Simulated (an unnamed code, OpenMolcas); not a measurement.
How methods differ on SiH2O2F2 (SMILES O[Si](O)(F)F)

The species is SiH2O2F2 (7 atoms), meant as a singlet with charge 0. As SMILES, `O[Si](O)(F)F`. The coordinates come from a PBE0-D4/def2-TZVP relaxation. This is one conformer, not always the lowest.

Each level gives the vertical energy of the triplet above the singlet (eV). The values are calculated.

```tsv
level	kind	program	value (eV)	CPU time (all runs)
HF/def2-SVP	Hartree–Fock	OpenMolcas	8.29	–
SVWN5/def2-SVP	LDA	unnamed code	7.95	7.2 s
PBE/def2-SVP	GGA	unnamed code	7.87	21 s
revPBE/def2-SVP	GGA	unnamed code	7.91	16 s
TPSS/def2-SVP	meta-GGA	OpenMolcas	8.10	–
B3LYP/def2-SVP	global hybrid	unnamed code	8.55	30 s
HSE06/def2-SVP	range-separated hybrid	unnamed code	8.67	20 s
MP2/def2-SVP	perturbation theory	unnamed code	9.33	8.2 s
CCSD/def2-SVP	coupled cluster or CI	unnamed code	9.08	69 s
```

The values span 7.87 to 9.33 eV. A triplet this far above the singlet is often a Rydberg-like or dissociative state; sets without diffuse functions put Rydberg states too high. The second state's dipole differs much between rows, so they may not all be the same state. Times are those of the runs behind each value, whatever else they computed, on shared processors: orders of magnitude only.

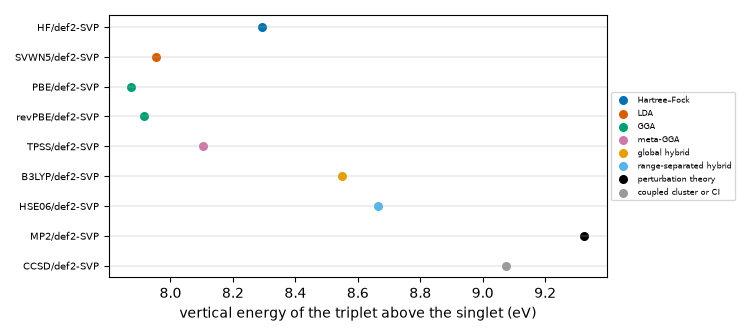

The values of the table, level by level.

Hardware used for the timed runs behind this: one thread of Intel Xeon 6975P-C (Granite Rapids). The hosts were shared, and the unnamed code was a development build.
